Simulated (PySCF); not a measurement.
```xyz
4
charge 0, multiplicity 1
Cl   -0.3934    2.0654   -0.0003
Al   -0.0138    0.0866   -0.0052
Br    2.0882   -0.7129   -0.0137
Br   -1.6708   -1.4344   -0.0037
```

What structure does this define?

The molecule is AlBr2Cl. As SMILES it reads `[Cl][Al]([Br])[Br]`. The point group is C2v. All atoms lie on one plane. Coordination: 1 Al trigonal planar.

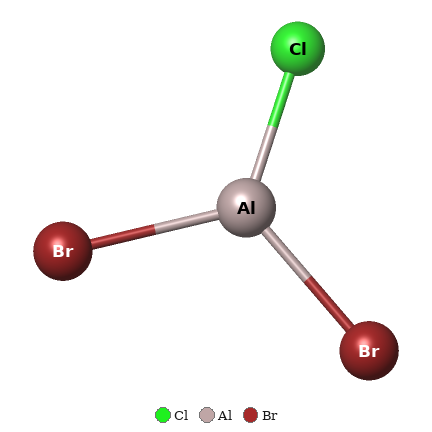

Source: calculation with PySCF.

The PySCF run behind this (4 atoms in its input) took 13 s of wall time on one thread of Arm Neoverse V2, with a peak memory of 0.72 GiB. The host was shared with other jobs.
